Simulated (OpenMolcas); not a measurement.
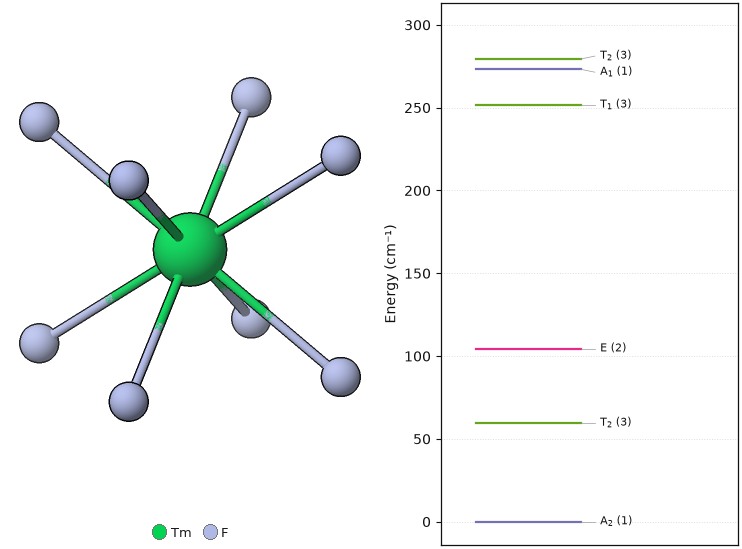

Tm³⁺ (4f¹²) as a dopant in CaF₂, a cluster with its 8 nearest F⁻ at 2.479 Å (cube) embedded in model potentials and point charges; the geometry was set, not optimised, and its levels. Labels give the representation in O, Td, D4 or D3 as the site allows (double group for half-integer spin) where it could be assigned and, in brackets, the degeneracy; spin-free states, where drawn, share the zero of the spin-orbit levels. The calculation used state-averaged CASSCF, active space 12 electrons in the shell 4f, basis ANO-RCC-VDZP on all atoms, DKH2 scalar Hamiltonian, spin-orbit coupling by RASSI with atomic mean-field integrals (OpenMolcas).

Question: What does the figure show?

Answer: The ground level is A₂, non-degenerate, 99 % from states of spin multiplicity 3. The next level lies at 60 cm⁻¹ (T₂). The lowest J multiplet spreads over 279 cm⁻¹. The active orbitals hold 100 % metal character (Löwdin), and the Mulliken charge of the metal is +2.29.

Known limits: the geometry is set by hand, with no relaxation and no charge compensation.

Run time: the OpenMolcas run behind this (21 atoms in its input) took 68 s of wall time on one thread of Arm Neoverse N1. Launch command: `OMP_NUM_THREADS=1 MOLCAS_MEM=2457 MOLCAS_PROJECT=a pymolcas a.inp > a.log`. The host was shared with other jobs.
